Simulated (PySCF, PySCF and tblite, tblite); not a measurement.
# C5H9NS: a path driven as rotation about a bond, and NMR exchange, part 2 of 2

PySCF and tblite. Atoms count from 0. Earlier steps stand in the parts before.

## (7) Shieldings, saddle of leg 1: PBE0/pcSseg-1

Job settings and geometry (Å):

```
{"job": {"kind": "nmr", "xc": "PBE0", "basis": "pcSseg-1", "pop": false}, "charge": 0, "multiplicity": 1}
C     -2.218617    -0.258256     0.954725
C     -1.574085    -0.029703    -0.369259
S     -2.328575     0.798430    -1.553236
C     -0.226455    -0.581154    -0.557066
C      0.896813     0.071583    -0.242615
C      2.259987    -0.514336    -0.450493
N      0.886331     1.315299     0.372039
H     -3.190194     0.226585     1.008967
H     -2.338985    -1.329892     1.119397
H     -1.568675     0.116897     1.746076
H     -0.178780    -1.561981    -1.004863
H      2.815090    -0.501523     0.486356
H      2.815384     0.073604    -1.181588
H      2.192514    -1.537015    -0.807508
H      0.037663     1.846883     0.244458
H      1.720584     1.864578     0.234611
```

Log:

```text
coarse grid: 13696 points
cycle   1  E = -648.2690161328  dE =  8.920e-01  |g| = 4.725e-01  |ddm| = 3.698e+00
cycle   2  E = -648.2474633612  dE =  2.155e-02  |g| = 5.827e-01  |ddm| = 1.049e+00
cycle   3  E = -648.3240356782  dE = -7.657e-02  |g| = 1.574e-01  |ddm| = 6.363e-01
cycle   4  E = -648.3301492807  dE = -6.114e-03  |g| = 5.092e-02  |ddm| = 2.252e-01
cycle   5  E = -648.3308039926  dE = -6.547e-04  |g| = 1.727e-02  |ddm| = 7.009e-02
cycle   6  E = -648.3308735822  dE = -6.959e-05  |g| = 3.731e-03  |ddm| = 1.702e-02
cycle   7  E = -648.3308768816  dE = -3.299e-06  |g| = 1.451e-03  |ddm| = 5.481e-03
final grid: 127128 points
cycle   8  E = -648.3720609520  dE = -3.197e-05  |g| = 1.102e-02  |ddm| = 3.770e-02
cycle   9  E = -648.3719990620  dE =  6.189e-05  |g| = 1.851e-02  |ddm| = 2.909e-02
cycle  10  E = -648.3720889003  dE = -8.984e-05  |g| = 3.296e-03  |ddm| = 2.240e-02
cycle  11  E = -648.3720916820  dE = -2.782e-06  |g| = 5.202e-04  |ddm| = 3.526e-03
cycle  12  E = -648.3720917403  dE = -5.826e-08  |g| = 1.936e-04  |ddm| = 6.552e-04
cycle  13  E = -648.3720917492  dE = -8.888e-09  |g| = 4.082e-05  |ddm| = 2.043e-04
cycle  14  E = -648.3720917497  dE = -4.693e-10  |g| = 1.037e-05  |ddm| = 7.452e-05
converged SCF energy = -648.3720917497

GIAO shielding tensors (ppm)
atom      isotropic    diamagn.    paramagn.     s11        s22        s33       span
  0 C      138.817     247.809    -108.991    113.838    121.457    181.158     67.320
  1 C     -100.324     258.525    -358.849   -275.317   -167.820    142.165    417.482
  2 S     -615.480    1057.204   -1672.684  -1929.921   -475.361    558.842   2488.763
  3 C       71.285     258.278    -186.993     -1.554    106.914    108.493    110.047
  4 C       45.664     254.535    -208.871    -50.958     41.054    146.898    197.856
  5 C      164.064     246.672     -82.608    145.672    155.860    190.661     44.990
  6 N      191.535     321.330    -129.795    154.171    189.472    230.962     76.791
  7 H       28.336      29.532      -1.195     25.177     28.219     31.613      6.436
  8 H       28.639      28.749      -0.109     25.563     28.132     32.223      6.659
  9 H       28.321      30.123      -1.801     25.342     29.235     30.387      5.044
 10 H       26.490      33.978      -7.488     25.610     25.854     28.007      2.396
 11 H       29.785      28.689       1.095     26.097     27.861     35.397      9.299
 12 H       29.932      28.271       1.661     26.311     27.765     35.719      9.407
 13 H       29.993      29.556       0.437     26.296     28.662     35.022      8.726
 14 H       28.548      34.189      -5.641     21.663     28.717     35.264     13.601
 15 H       29.355      32.221      -2.865     23.332     27.360     37.374     14.043
```

Wall time 14 s (1 thread of AMD EPYC 9R14, shared host); peak memory 0.79 GiB.

In short: HOMO -5.82 eV, LUMO -1.91 eV; dipole 2.89 D.

## (8) Shieldings, end: PBE0/pcSseg-1

Job settings and geometry (Å):

```
{"job": {"kind": "nmr", "xc": "PBE0", "basis": "pcSseg-1", "pop": false}, "charge": 0, "multiplicity": 1}
C     -2.126086     0.254944     0.773254
C     -1.587282    -0.573951    -0.353642
S     -2.658403    -1.468298    -1.241654
C     -0.212180    -0.634459    -0.686013
C      0.865518     0.014764    -0.158486
C      2.240540    -0.249157    -0.694369
N      0.838126     0.901348     0.866947
H     -1.987637     1.319345     0.571759
H     -3.193677     0.071103     0.873015
H     -1.641593    -0.006026     1.715075
H      0.000523    -1.313285    -1.499724
H      2.908179    -0.541765     0.115480
H      2.643824     0.653839    -1.153753
H      2.227270    -1.038357    -1.438266
H     -0.032836     1.259206     1.211007
H      1.676265     1.408661     1.089103
```

Log:

```text
coarse grid: 13696 points
cycle   1  E = -648.2652617620  dE =  9.425e-01  |g| = 4.784e-01  |ddm| = 3.747e+00
cycle   2  E = -648.1481091850  dE =  1.172e-01  |g| = 7.782e-01  |ddm| = 1.853e+00
cycle   3  E = -648.3329572982  dE = -1.848e-01  |g| = 2.106e-01  |ddm| = 1.353e+00
cycle   4  E = -648.3447652024  dE = -1.181e-02  |g| = 4.247e-02  |ddm| = 2.899e-01
cycle   5  E = -648.3452525871  dE = -4.874e-04  |g| = 1.726e-02  |ddm| = 9.788e-02
cycle   6  E = -648.3453281553  dE = -7.557e-05  |g| = 5.728e-03  |ddm| = 2.597e-02
cycle   7  E = -648.3453357845  dE = -7.629e-06  |g| = 2.221e-03  |ddm| = 7.580e-03
final grid: 127128 points
cycle   8  E = -648.3866734989  dE = -2.294e-05  |g| = 1.177e-02  |ddm| = 4.119e-02
cycle   9  E = -648.3865811276  dE =  9.237e-05  |g| = 2.095e-02  |ddm| = 3.792e-02
cycle  10  E = -648.3867079652  dE = -1.268e-04  |g| = 2.759e-03  |ddm| = 3.008e-02
cycle  11  E = -648.3867101586  dE = -2.193e-06  |g| = 3.094e-04  |ddm| = 3.580e-03
cycle  12  E = -648.3867101733  dE = -1.476e-08  |g| = 2.106e-04  |ddm| = 5.382e-04
cycle  13  E = -648.3867101840  dE = -1.072e-08  |g| = 5.053e-05  |ddm| = 2.732e-04
cycle  14  E = -648.3867101848  dE = -7.203e-10  |g| = 1.709e-05  |ddm| = 9.437e-05
converged SCF energy = -648.3867101848

GIAO shielding tensors (ppm)
atom      isotropic    diamagn.    paramagn.     s11        s22        s33       span
  0 C      148.700     250.627    -101.926    128.177    137.830    180.094     51.916
  1 C      -49.214     255.704    -304.918   -199.832    -95.846    148.036    347.868
  2 S     -365.586    1056.232   -1421.818  -1296.794   -204.717    404.754   1701.548
  3 C       65.704     252.784    -187.080    -17.551    100.161    114.501    132.052
  4 C       39.063     254.266    -215.203    -50.068     24.844    142.414    192.482
  5 C      161.186     247.468     -86.282    136.250    156.027    191.281     55.030
  6 N      160.442     323.967    -163.524     91.740    188.934    200.651    108.911
  7 H       29.056      30.978      -1.922     25.464     29.506     32.197      6.733
  8 H       28.221      29.384      -1.163     23.874     28.808     31.980      8.106
  9 H       28.898      31.135      -2.236     25.040     29.765     31.890      6.850
 10 H       25.032      33.637      -8.604     20.613     23.249     31.236     10.623
 11 H       29.701      28.565       1.136     26.012     28.154     34.938      8.926
 12 H       29.588      28.476       1.112     26.104     27.703     34.957      8.853
 13 H       29.893      29.451       0.442     25.352     28.947     35.378     10.026
 14 H       26.777      35.448      -8.671     18.559     27.266     34.506     15.947
 15 H       27.472      32.625      -5.153     22.231     26.895     33.290     11.059
```

Wall time 14 s (1 thread of AMD EPYC 9R14, shared host); peak memory 0.8 GiB.

Key values: HOMO -5.58 eV, LUMO -1.66 eV; dipole 6.78 D.

## (9) The path in numbers

Job settings and geometry (Å):

```
{"job": {"smiles": "CC(=S)C=C(C)N", "charge": 0, "mult": 1, "motion": "rotation", "what": "diene or enone", "atoms": [1, 3], "drives": [{"terms": [["t", [0, 1, 3, 4], 0.25], ["t", [0, 1, 3, 10], 0.25], ["t", [2, 1, 3, 4], 0.25], ["t", [2, 1, 3, 10], 0.25]], "by": 180, "n": 12}], "study": "path", "level": {"kind": "nmr", "xc": "PBE0", "basis": "pcSseg-1"}, "fields": [80, 90, 250], "first": 3, "seed": 520, "kind": "path"}, "charge": 0, "multiplicity": 1}
C     -2.536610    -0.696086     0.681109
C     -1.420273     0.214969     0.268000
S     -1.776523     1.826555     0.046101
C     -0.153713    -0.370983     0.100524
C      1.015830     0.254068    -0.270802
C      2.291380    -0.519768    -0.401880
N      1.083364     1.560648    -0.529679
H     -3.465646    -0.140749     0.780359
H     -2.671660    -1.485168    -0.059126
H     -2.301924    -1.169383     1.634908
H     -0.098954    -1.434563     0.287104
H      3.030887    -0.139517     0.302480
H      2.695768    -0.405503    -1.407142
H      2.134458    -1.575536    -0.205741
H      0.215833     2.098680    -0.439985
H      1.950184     1.991280    -0.797641
```

Log:

```text
stationary points (kcal/mol above the start)
  n  kind          group   xTB      DFT    lowest mode
  0  minimum      Cs       0.00     0.00      45.4
  1  saddle       C1      15.82    19.32    -113.6
  2  minimum      C1       7.30    10.27      49.3

GFN2-xTB energies: T/K, barrier G, reaction G (kcal/mol), k forward, k back (1/s)
 150.00    16.02     7.96   2.86e-11       5.58
 200.00    16.09     7.97    2.2e-05   5.59e+03
 250.00    16.15     7.96     0.0786   3.61e+05
 298.15    16.22     7.95         16   5.41e+06
 350.00    16.29     7.93        978   4.39e+07
 400.00    16.36     7.90   1.91e+04   1.99e+08
 500.00    16.51     7.84   1.27e+06   1.69e+09

PBE0/pcSseg-1 + D3(BJ) energies: T/K, barrier G, reaction G (kcal/mol), k forward, k back (1/s)
 150.00    19.52    10.92   2.24e-16      0.924
 200.00    19.59    10.94   3.26e-09   1.45e+03
 250.00    19.66    10.93    6.8e-05   1.23e+05
 298.15    19.72    10.92     0.0433   2.19e+06
 350.00    19.80    10.90       6.35   2.03e+07
 400.00    19.87    10.87        233   1.02e+08
 500.00    20.01    10.80   3.73e+04   9.84e+08
```

Barriers by level (kcal/mol; entropies in cal/(mol K)). Zero-point and thermal terms come from xTB in every row. ΔG‡ leaves symmetry out; the rate counts equivalent paths (a factor of 2); effective ΔG‡, where given, is the barrier that would give that rate by Eyring's equation alone:

| level | ΔE‡ | with zero-point | ΔH‡ | ΔS‡ | ΔG‡ (298 K) | ΔE of reaction | k at 298 K (1/s) | effective ΔG‡ |
| --- | --- | --- | --- | --- | --- | --- | --- | --- |
| GFN2-xTB | 15.82 | 15.84 | 15.42 | -2.7 | 16.22 | 7.30 | 16 | 15.81 |
| PBE0/pcSseg-1 + D3(BJ) | 19.32 | 19.34 | 18.93 | -2.7 | 19.72 | 10.27 | 0.043 | 19.31 |

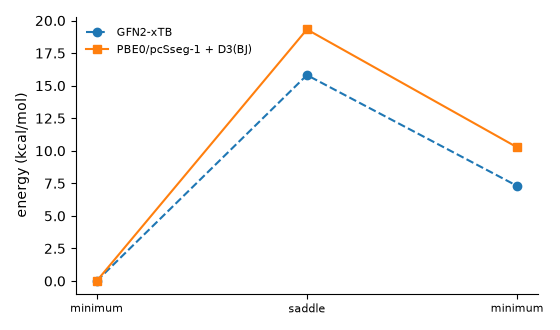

The xTB stationary points, at both levels.

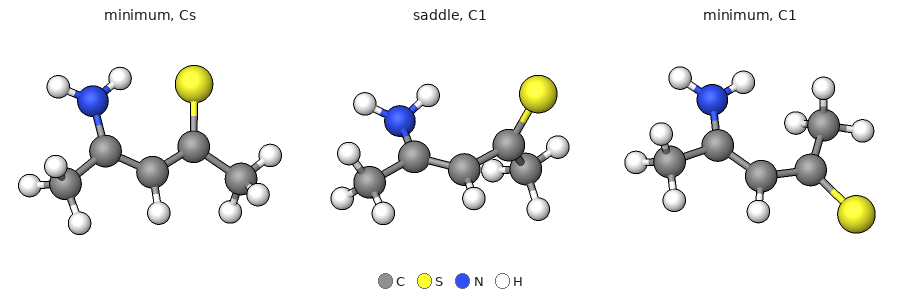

The stationary points in order.

Sites that the driver pairs across this motion, and where their lines would merge (no couplings; faster rotations or exchange between molecules can average them sooner):

| nucleus | sites: shielding (ppm) | proton frequency (MHz) | spread (Hz) | coalescence (K) | lines at 298 K |
| --- | --- | --- | --- | --- | --- |
| 1H | H14: 17.53; H14 (end): 26.78 | 250 | 2311 | not given | – |
| 13C | C4: 23.5; C4 (end): 39.1 | 250 | 981 | not given | – |
| 13C | C3: 74.8; C3 (end): 65.7 | 250 | 575 | not given | – |
| 13C | C1: -41.7; C1 (end): -49.2 | 250 | 474 | not given | – |
| 15N | N6: 146.4; N6 (end): 160.4 | 250 | 357 | not given | – |
| 13C | C0: 144.8; C0 (end): 148.7 | 250 | 244 | not given | – |
| 1H | H10: 25.48; H10 (end): 25.03 | 250 | 111 | not given | – |
| 1H | H15: 27.07; H15 (end): 27.47 | 250 | 101 | not given | – |

A dash: the driver gave no coalescence for this row (it judged the minor form too scarce).

Rows that set an atom against itself at the end compare its shielding in the two forms.

## (10) What came out

The summary covers parts 1 to 2.

| quantity | value |
| --- | --- |
| barrier (PBE0/pcSseg-1 + D3(BJ)) | ΔE‡ 19.3, ΔG‡(298 K) 19.7 kcal/mol |
| barrier (GFN2-xTB) | ΔE‡ 15.8 kcal/mol |
| rate at 298 K | 0.043 s⁻¹ |
| end of the path | 10.3 kcal/mol from the start |

What this shows: The barrier is 19.3 kcal/mol at the DFT level (xTB: 15.8); with thermal terms and the count of paths the DFT value gives a rate of 0.043 s⁻¹ at 298 K. An error of 1.4 kcal/mol changes that rate tenfold.
